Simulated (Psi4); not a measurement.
**NiF₂: property calculation**

System: NiF₂, multiplicity 3, SMILES [F][Ni][F].
Method: LC-VV10/heavy-aug-cc-pVDZ, UKS (Psi4 1.11).

The geometry comes from this level: GFN2-xTB.

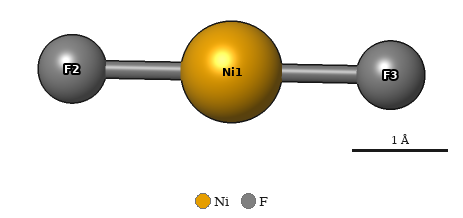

Fig. 1: The input geometry (ball-and-stick view, seen at an oblique angle; atoms are numbered from 1 in the order of the input). Sticks mark near contacts.

## Summary

| quantity | value |
| --- | --- |
| outcome | converged |
| total energy | −1707.598875 hartree |
| basis functions | 105 |
| ⟨S²⟩ | 2.004 |
| dipole moment | 0.01 D |
| hardware | 1 thread of Intel Xeon (Granite Rapids), 12 GiB of memory available, shared host |
| wall time | 3.7 min |
| peak memory | 1.5 GiB |

Settings chosen away from the usual ones: guess set to sap; diis_max_vecs set to 5.

## Input (job.py)
```python
import psi4

psi4.set_memory('1600 MB')
psi4.set_num_threads(1)
psi4.core.set_output_file('output.dat', False)

mol = psi4.geometry("""
0 3
Ni    -0.000240    -0.000140    -0.000300
F     -0.016850    -0.020920     1.676500
F      0.017090     0.021060    -1.676210
symmetry c1
no_reorient
no_com
""")

psi4.set_options(dict(basis='heavy-aug-cc-pVDZ', reference='uks', scf_type='pk', guess='sap', diis_max_vecs=5, maxiter=80))

result, w = psi4.energy('lc-vv10', return_wfn=True)
psi4.oeprop(w, 'MAYER_INDICES', 'QUADRUPOLE', 'ESP_AT_NUCLEI', 'MULTIPOLE(3)', 'NO_OCCUPATIONS')
print('E =', round(result, 9))
```

Launched with:
```bash
python job.py
```

## The program's output
```
=> Loading Basis Set <=

    Name: HEAVY-AUG-CC-PVDZ
    Role: ORBITAL
    Keyword: BASIS

         ---------------------------------------------------------
                                   SCF
                              UKS Reference
                        1 Threads,   1525 MiB Core
         ---------------------------------------------------------

  ==> Geometry <==

    Molecular point group: c1
    Full point group: C1

    Geometry (in Angstrom), charge = 0, multiplicity = 3:

       Center              X                  Y                   Z               Mass
    ------------   -----------------  -----------------  -----------------  -----------------
         NI          -0.000240000000    -0.000140000000    -0.000300000000    57.935342410000
         F           -0.016850000000    -0.020920000000     1.676500000000    18.998403162730
         F            0.017090000000     0.021060000000    -1.676210000000    18.998403162730

  Running in c1 symmetry.

  Rotational constants: A = 3136469.12574  B =      0.15784  C =      0.15784 [cm^-1]
  Rotational constants: A = 94028978864.66348  B =   4731.79054  C =   4731.79030 [MHz]
  Nuclear repulsion =  171.860767653778055

  Charge       = 0
  Multiplicity = 3
  Electrons    = 46
  Nalpha       = 24
  Nbeta        = 22

  ==> Algorithm <==

  SCF Algorithm Type is PK.
  DIIS enabled.
  MOM disabled.
  Fractional occupation disabled.
  Guess Type is SAP.
  Energy threshold   = 1.00e-06
  Density threshold  = 1.00e-06
  Integral threshold = 1.00e-12

  ==> Primary Basis <==

  Basis Set: HEAVY-AUG-CC-PVDZ
    Blend: HEAVY-AUG-CC-PVDZ
    Number of shells: 37
    Number of basis functions: 105
    Number of Cartesian functions: 119
    Spherical Harmonics?: true
    Max angular momentum: 3

  ==> DFT Potential <==

   => LibXC <=

    Version 7.1.2

   => Composite Functional: LC-VV10 <=

    LC-VV10 GGA Exchange-Correlation Functional

    Deriv               =              1
    GGA                 =           TRUE
    Meta                =          FALSE

    Exchange Hybrid     =          FALSE
    MP2 Hybrid          =          FALSE

   => Exchange Functionals <=

    1.0000   HJS screened exchange PBE version [omega = 0.4500]

   => Exact (HF) Exchange <=

    1.0000            HF,LR [omega = 0.4500]

   => Correlation Functionals <=

    1.0000   Perdew, Burke & Ernzerhof

   => LibXC Density Thresholds  <==

    XC_HYB_GGA_XC_LC_VV10:  1.00E-15

   => VV10 Non-Local Parameters <=

    VV10 B              =     6.3000E+00
    VV10 C              =     8.9000E-03

   => Molecular Quadrature <=

    Radial Scheme          =       TREUTLER
    Pruning Scheme         =           NONE
    Nuclear Scheme         =       TREUTLER

    Blocking Scheme        =         OCTREE
    BS radius alpha        =              1
    Pruning alpha          =              1
    Radial Points          =             75
    Spherical Points       =            302
    Total Points           =          66837
    Total Blocks           =            565
    Max Points             =            254
    Max Functions          =            105
    Weights Tolerance      =       1.00E-15

  ==> Integral Setup <==

  Using in-core PK algorithm.
   Calculation information:
      Number of atoms:                   3
      Number of AO shells:              37
      Number of primitives:            228
      Number of atomic orbitals:       119
      Number of basis functions:       105

      Integral cutoff                 1.00e-12
      Number of threads:                 1

  Performing in-core PK
  Using 46462185 doubles for integral storage.
  We computed 238662 shell quartets total.
  Whereas there are 247456 unique shell quartets.

  Computing range-separated integrals for PK
  We computed 238662 wK shell quartets total.
  Whereas there are 247456 wK unique shell quartets.

  ==> DiskJK: Disk-Based J/K Matrices <==

    J tasked:                  Yes
    K tasked:                   No
    wK tasked:                 Yes
    Omega:               4.500E-01
    Memory [MiB]:              957
    Schwarz Cutoff:          1E-12

  Cached 100.0% of DFT collocation blocks in 0.183 [GiB].

  Minimum eigenvalue in the overlap matrix is 1.2795782131E-03.
  Reciprocal condition number of the overlap matrix is 2.6348569917E-04.
    Using symmetric orthogonalization.

  ==> Pre-Iterations <==

  ==> SAP guess <==

   => Molecular Quadrature <=

    Radial Scheme          =       TREUTLER
    Pruning Scheme         =           NONE
    Nuclear Scheme         =       TREUTLER

    Blocking Scheme        =         OCTREE
    BS radius alpha        =              1
    Pruning alpha          =              1
    Radial Points          =             75
    Spherical Points       =            302
    Total Points           =          66837
    Total Blocks           =            565
    Max Points             =            254
    Max Functions          =            105
    Weights Tolerance      =       1.00E-15

   -------------------------------------------------------
    Irrep   Nso     Nmo     Nalpha   Nbeta   Ndocc  Nsocc
   -------------------------------------------------------
     A        105     105      24      22      22       2
   -------------------------------------------------------
    Total     105     105      24      22      22       2
   -------------------------------------------------------

  ==> Iterations <==

                        Total Energy        Delta E     RMS |[F,P]|

   @UKS iter   1: -1707.34186426274232   -1.70734e+03   9.42115e-03 DIIS/ADIIS
   @UKS iter   2: -1705.76552779495228    1.57634e+00   2.62252e-02 DIIS/ADIIS
   @UKS iter   3: -1707.58439743858253   -1.81887e+00   2.18764e-03 DIIS/ADIIS
   @UKS iter   4: -1707.59527108190628   -1.08736e-02   9.42479e-04 DIIS/ADIIS
   @UKS iter   5: -1707.59863224000219   -3.36116e-03   1.64956e-04 DIIS/ADIIS
   @UKS iter   6: -1707.59880871486803   -1.76475e-04   6.50249e-05 DIIS
   @UKS iter   7: -1707.59886031318933   -5.15983e-05   2.09907e-05 DIIS
   @UKS iter   8: -1707.59887281418219   -1.25010e-05   8.08929e-06 DIIS
   @UKS iter   9: -1707.59887468311717   -1.86893e-06   5.29170e-06 DIIS
   @UKS iter  10: -1707.59887482636486   -1.43248e-07   1.57392e-06 DIIS
   @UKS iter  11: -1707.59887484198657   -1.56217e-08   4.34915e-07 DIIS
  Energy and wave function converged.

  ==> Post-Iterations <==

   Electrons on quadrature grid:
      Nalpha   =   23.9999754516 ; deviation = -2.455e-05
      Nbeta    =   21.9999752508 ; deviation = -2.475e-05
      Ntotal   =   45.9999507024 ; deviation = -4.930e-05

   @Spin Contamination Metric:   3.577913684E-03
   @S^2 Expected:                2.000000000E+00
   @S^2 Observed:                2.003577914E+00
   @S   Expected:                1.000000000E+00
   @S   Observed:                1.000000000E+00

    Orbital Energies [Eh]
    ---------------------

    Alpha Occupied:

       1A   -298.755685     2A    -35.652385     3A    -31.157566
       4A    -31.157565     5A    -31.147872     6A    -24.468160
       7A    -24.468006     8A     -4.261794     9A     -2.893113
      10A     -2.893113    11A     -2.876250    12A     -1.277588
      13A     -1.261210    14A     -0.670973    15A     -0.632415
      16A     -0.621153    17A     -0.621152    18A     -0.585377
      19A     -0.542562    20A     -0.530071    21A     -0.530070
      22A     -0.497836    23A     -0.466363    24A     -0.466361

    Alpha Virtual:

      25A      0.013373    26A      0.030511    27A      0.030511
      28A      0.043145    29A      0.068550    30A      0.088463
      31A      0.088463    32A      0.119163    33A      0.119572
      34A      0.129250    35A      0.129250    36A      0.138539
      37A      0.147947    38A      0.218071    39A      0.275313
      40A      0.275313    41A      0.304013    42A      0.351250
      43A      0.351250    44A      0.393216    45A      0.393216
      46A      0.408221    47A      0.412337    48A      0.423416
      49A      0.443264    50A      0.538897    51A      0.538897
      52A      0.544994    53A      0.702129    54A      0.708737
      55A      1.103212    56A      1.104945    57A      1.248650
      58A      1.248650    59A      1.276069    60A      1.316330
      61A      1.316330    62A      1.329387    63A      1.329633
      64A      1.438213    65A      1.438213    66A      1.450124
      67A      1.450124    68A      1.480421    69A      1.558341
      70A      1.558341    71A      1.637394    72A      1.640584
      73A      1.640816    74A      1.640826    75A      1.709997
      76A      1.838459    77A      1.871906    78A      1.897485
      79A      1.990730    80A      2.210450    81A      2.280261
      82A      2.341224    83A      2.341225    84A      2.342936
      85A      2.342936    86A      2.787495    87A      3.408088
      88A      4.104093    89A      4.585860    90A      4.586988
      91A      4.600806    92A      4.600924    93A      4.704759
      94A      4.704759    95A      4.800748    96A      4.800748
      97A      4.830954    98A      4.836512    99A      4.903389
     100A      4.903389   101A      5.019800   102A      5.044731
     103A      5.392319   104A      5.392319   105A      5.630898

    Beta Occupied:

       1A   -298.754886     2A    -35.614643     3A    -31.127475
       4A    -31.127475     5A    -31.122683     6A    -24.468001
       7A    -24.467851     8A     -4.184282     9A     -2.807104
      10A     -2.807104    11A     -2.798548    12A     -1.275806
      13A     -1.260006    14A     -0.612926    15A     -0.597519
      16A     -0.597518    17A     -0.547118    18A     -0.533760
      19A     -0.528981    20A     -0.528979    21A     -0.449997
      22A     -0.449996

    Beta Virtual:

      23A     -0.070391    24A     -0.069233    25A      0.025704
      26A      0.031876    27A      0.031876    28A      0.043212
      29A      0.094036    30A      0.098776    31A      0.098776
      32A      0.120264    33A      0.121607    34A      0.129328
      35A      0.129328    36A      0.139168    37A      0.148929
      38A      0.238050    39A      0.297597    40A      0.297598
      41A      0.304720    42A      0.351492    43A      0.351492
      44A      0.393382    45A      0.393383    46A      0.420667
      47A      0.426470    48A      0.429975    49A      0.447724
      50A      0.546095    51A      0.546096    52A      0.552109
      53A      0.714255    54A      0.717017    55A      1.109901
      56A      1.113962    57A      1.255798    58A      1.255798
      59A      1.285086    60A      1.330129    61A      1.330167
      62A      1.354129    63A      1.354129    64A      1.443079
      65A      1.443080    66A      1.489145    67A      1.499253
      68A      1.499253    69A      1.560080    70A      1.560080
      71A      1.642714    72A      1.642714    73A      1.647910
      74A      1.654147    75A      1.715322    76A      1.865061
      77A      1.929433    78A      1.963909    79A      2.009440
      80A      2.233725    81A      2.293307    82A      2.353112
      83A      2.353112    84A      2.366328    85A      2.366328
      86A      2.821911    87A      3.425922    88A      4.147928
      89A      4.587205    90A      4.588320    91A      4.600411
      92A      4.600586    93A      4.705638    94A      4.705638
      95A      4.802016    96A      4.802017    97A      4.838152
      98A      4.838195    99A      4.988816   100A      4.988816
     101A      5.057139   102A      5.076879   103A      5.457175
     104A      5.457175   105A      5.711224

    Final Occupation by Irrep:
              A
    DOCC [    22 ]
    SOCC [     2 ]
    NA   [    24 ]
    NB   [    22 ]

  @UKS Final Energy: -1707.59887484198657

   => Energetics <=

    Nuclear Repulsion Energy =            171.8607676537780549
    One-Electron Energy =               -2715.6491712505480791
    Two-Electron Energy =                 908.9623514835288915
    DFT Exchange-Correlation Energy =     -72.9533563760907384
    Empirical Dispersion Energy =           0.0000000000000000
    VV10 Nonlocal Energy =                  0.1805336473453114
    Total Energy =                      -1707.5988748419865715

  UHF NO Occupations:
  HONO-2 :   22  A 1.9988251
  HONO-1 :   23  A 1.0000000
  HONO-0 :   24  A 1.0000000
  LUNO+0 :   25  A 0.0011749
  LUNO+1 :   26  A 0.0001360
  LUNO+2 :   27  A 0.0001358
  LUNO+3 :   28  A 0.0000835

Computation Completed

Properties will be evaluated at   0.000000,   0.000000,   0.000000 [a0]

Properties computed using the SCF density matrix

 Multipole Moments:

 ------------------------------------------------------------------------------------
     Multipole            Electronic (a.u.)      Nuclear  (a.u.)        Total (a.u.)
 ------------------------------------------------------------------------------------

 L = 1.  Multiply by 2.5417464519 to convert [e a0] to [Debye]
 Dipole X            :          0.0078931           -0.0086172           -0.0007241
 Dipole Y            :          0.0046109           -0.0050267           -0.0004158
 Dipole Z            :          0.0090404           -0.0109415           -0.0019011
 Magnitude           :                                                    0.0020764

 ------------------------------------------------------------------------------------

	total time  =        221 seconds =       3.68 minutes

Properties will be evaluated at   0.000000,   0.000000,   0.000000 [a0]
OEProp: No title given, name of density matrix used for the following properties is 'SCF alpha density'

 Multipole Moments:

 ------------------------------------------------------------------------------------
     Multipole            Electronic (a.u.)      Nuclear  (a.u.)        Total (a.u.)
 ------------------------------------------------------------------------------------

 L = 1.  Multiply by 2.5417464519 to convert [e a0] to [Debye]
 Dipole X            :          0.0078931           -0.0086172           -0.0007241
 Dipole Y            :          0.0046109           -0.0050267           -0.0004158
 Dipole Z            :          0.0090404           -0.0109415           -0.0019011
 Magnitude           :                                                    0.0020764

 L = 2.  Multiply by 1.3450342976 to convert [e a0^2] to [Debye ang]
 Quadrupole XX       :        -15.6720801            0.0185179          -15.6535622
 Quadrupole XY       :         -0.0242801            0.0229002           -0.0013800
 Quadrupole XZ       :          1.9388774           -1.8285890            0.1102884
 Quadrupole YY       :        -15.6824773            0.0283224          -15.6541549
 Quadrupole YZ       :          2.3981809           -2.2617664            0.1364145
 Quadrupole ZZ       :       -207.1822646          180.6351453          -26.5471193
 Traceless XX        :         63.8401939          -60.2088107            3.6313833
 Traceless YY        :         63.8297967          -60.1990061            3.6307906
 Traceless ZZ        :       -127.6699906          120.4078168           -7.2621738

 L = 3.  Multiply by 0.7117614979 to convert [e a0^3] to [Debye ang^2]
 Octupole XXX        :          0.0037833            0.0000126            0.0037959
 Octupole XXY        :          0.0006777            0.0000128            0.0006905
 Octupole XXZ        :         -0.0004726           -0.0008243           -0.0012969
 Octupole XYY        :          0.0012500            0.0000125            0.0012624
 Octupole XYZ        :          0.0007558           -0.0007485            0.0000073
 Octupole XZZ        :         -0.0390878            0.0399600            0.0008722
 Octupole YYY        :          0.0023264            0.0000112            0.0023376
 Octupole YYZ        :         -0.0007080           -0.0005906           -0.0012986
 Octupole YZZ        :         -0.0220557            0.0226551            0.0005993
 Octupole ZZZ        :         -0.1637099            0.1484877           -0.0152223

 ------------------------------------------------------------------------------------

 Electrostatic potentials at the nuclear coordinates:
 ---------------------------------------------
   Center     Electrostatic Potential (a.u.)
 ---------------------------------------------
    1 NI           -128.509933227301
    2  F           -26.594817702223
    3  F           -26.594640353837
 ---------------------------------------------

 Multipole Moments:

 ------------------------------------------------------------------------------------
     Multipole            Electronic (a.u.)      Nuclear  (a.u.)        Total (a.u.)
 ------------------------------------------------------------------------------------

 L = 1.  Multiply by 2.5417464519 to convert [e a0] to [Debye]
 Dipole X            :          0.0078931           -0.0086172           -0.0007241
 Dipole Y            :          0.0046109           -0.0050267           -0.0004158
 Dipole Z            :          0.0090404           -0.0109415           -0.0019011
 Magnitude           :                                                    0.0020764

 L = 2.  Multiply by 1.3450342976 to convert [e a0^2] to [Debye ang]
 Quadrupole XX       :        -15.6720801            0.0185179          -15.6535622
 Quadrupole XY       :         -0.0242801            0.0229002           -0.0013800
 Quadrupole XZ       :          1.9388774           -1.8285890            0.1102884
 Quadrupole YY       :        -15.6824773            0.0283224          -15.6541549
 Quadrupole YZ       :          2.3981809           -2.2617664            0.1364145
 Quadrupole ZZ       :       -207.1822646          180.6351453          -26.5471193
 Traceless XX        :         63.8401939          -60.2088107            3.6313833
 Traceless YY        :         63.8297967          -60.1990061            3.6307906
 Traceless ZZ        :       -127.6699906          120.4078168           -7.2621738

 ------------------------------------------------------------------------------------

  Mayer Bond Indices:

  Total Bond Index:
  Irrep: 1 Size: 3 x 3

                 1                   2                   3

    1     0.00000000000000     0.70210443942775     0.70246670890672
    2     0.70210443942775     0.00000000000000     0.03575484262390
    3     0.70246670890672     0.03575484262390     0.00000000000000

  Alpha Contribution:
  Irrep: 1 Size: 3 x 3

                 1                   2                   3

    1     0.00000000000000     0.35151386284809     0.35161194145542
    2     0.35151386284809     0.00000000000000     0.01796033350852
    3     0.35161194145542     0.01796033350852     0.00000000000000

  Beta Contribution:
  Irrep: 1 Size: 3 x 3

                 1                   2                   3

    1     0.00000000000000     0.35059057657966     0.35085476745130
    2     0.35059057657966     0.00000000000000     0.01779450911538
    3     0.35085476745130     0.01779450911538     0.00000000000000

  Atomic Valences:

 #  #
 Irrep: 1
      1:    1.404571148334476
      2:    0.737859282051655
      3:    0.738221551530622

  Natural Orbital Occupations:

  Alpha Occupations:
  HONO-2 :   22  A    1.000
  HONO-1 :   23  A    1.000
  HONO-0 :   24  A    1.000
  LUNO+0 :   25  A    0.000
  LUNO+1 :   26  A    0.000
  LUNO+2 :   27  A    0.000
  LUNO+3 :   28  A    0.000

  Beta Occupations:
  HONO-2 :   20  A    1.000
  HONO-1 :   21  A    1.000
  HONO-0 :   22  A    1.000
  LUNO+0 :   23  A    0.000
  LUNO+1 :   24  A    0.000
  LUNO+2 :   25  A    0.000
  LUNO+3 :   26  A    0.000

  Total Occupations:
  HONO-2 :   20  A    2.000
  HONO-1 :   21  A    2.000
  HONO-0 :   22  A    2.000
  LUNO+0 :   23  A    1.000
  LUNO+1 :   24  A    1.000
  LUNO+2 :   25  A    0.000
  LUNO+3 :   26  A    0.000
```

## Standard output
```
E = -1707.598874842
```
